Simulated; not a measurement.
**C10H10O3Ru (Ru(C5H4Me)(CO)2(COMe)): density, localisation and related maps**

| atom | x (Å) | y (Å) | z (Å) |
| --- | --- | --- | --- |
| Ru | -0.2814 | 0.1537 | -0.3993 |
| C | 0.5888 | 1.0336 | 1.5870 |
| C | 1.7784 | 1.9385 | 1.7048 |
| C | -0.7796 | 1.4221 | 1.4678 |
| C | -1.6056 | 0.2326 | 1.4679 |
| C | -0.7408 | -0.8950 | 1.6064 |
| C | 0.6080 | -0.4180 | 1.6361 |
| H | 2.6732 | 1.5001 | 1.2218 |
| H | 2.0288 | 2.1122 | 2.7731 |
| H | 1.5850 | 2.9242 | 1.2399 |
| H | -1.1436 | 2.4554 | 1.4039 |
| H | -2.6989 | 0.2006 | 1.4019 |
| H | -1.0574 | -1.9441 | 1.6171 |
| H | 1.5073 | -1.0367 | 1.7466 |
| C | 1.2757 | 0.2511 | -1.3972 |
| O | 2.2961 | 0.3683 | -1.9548 |
| C | -1.2410 | 1.0652 | -1.7102 |
| O | -1.8330 | 1.6654 | -2.5156 |
| C | -0.9720 | -1.5860 | -1.3378 |
| C | -0.1529 | -2.2322 | -2.4425 |
| O | -2.0254 | -2.0685 | -0.9700 |
| H | -0.6729 | -3.1295 | -2.8331 |
| H | 0.0155 | -1.5018 | -3.2594 |
| H | 0.8476 | -2.5112 | -2.0545 |

Geometry: PBE-D4/def2-SVP; core potentials replace the inner electrons of Ru.

All numbers below come from RKS PBE0-D4/def2-TZVP.

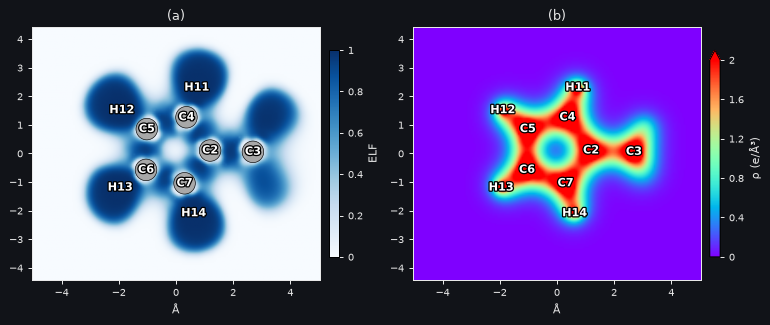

Figure 1. (a) ELF; (b) electron density on the plane of atoms C5, C6 and H13. Grey discs cover the atomic cores in the ELF map.

What does the map show?

Answer.
- The plane passes through C and H nuclei.
- C–C (1.43 Å): the density is about 2 e/Å³ at the midpoint; the ELF peaks at about 0.95 between the atoms: a covalent bond.
- C–H (1.10 Å): ρ at the midpoint is about 2.1 e/Å³; the ELF climbs to about 1 towards the hydrogen, as it does in any bond to H; a covalent bond by its length.
- C–C (1.50 Å): the density is about 1.7 e/Å³ at the midpoint; the ELF peaks at about 0.95 between the atoms: localised, covalent bonding.

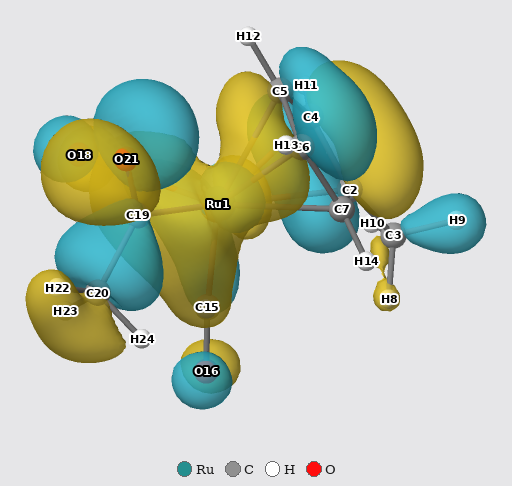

Figure 2. The HOMO at ±0.06 Å⁻³ᐟ² (yellow and cyan are the two phases), seen at a tilt.

What is the character of this orbital?

Answer. Its weight (Hirshfeld) is mainly on O21 (about 30 %), Ru1 (about 15 %), C19 (about 15 %), C20 (about 10 %) and C2 (about 5 %). Its energy is −6.03 eV.

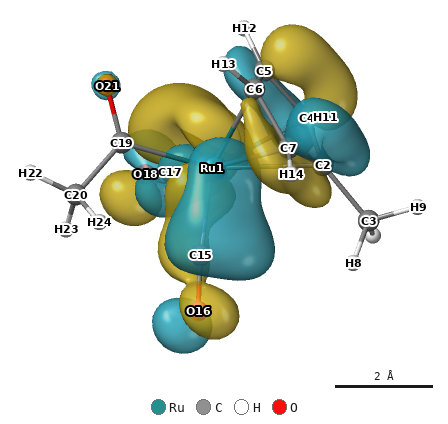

Figure 3. The LUMO at ±0.08 Å⁻³ᐟ² (yellow and cyan are the two phases), seen across its widest extent.

Describe this orbital and give its energy.

Answer. By Hirshfeld shares it lies mainly on Ru1 (about 25 %), C17 (about 15 %), C15 (about 15 %), O18 (about 10 %), O16 (about 5 %) and C7 (about 5 %). Its energy is −1.02 eV.

Timing: the PBE0-D4/def2-TZVP single point behind this (24 atoms in its input) needed 2.8 s on one NVIDIA H100 GPU, with 2 threads of AMD EPYC 7R13. Launch command: `dft run in.yaml --threads 2 --pin off --events-out ev --progress --plain --max-ram 22528MiB --backend cuda --devices 0, --max-vram 18GiB`. The host and GPU were shared with other jobs. The program was a development build.
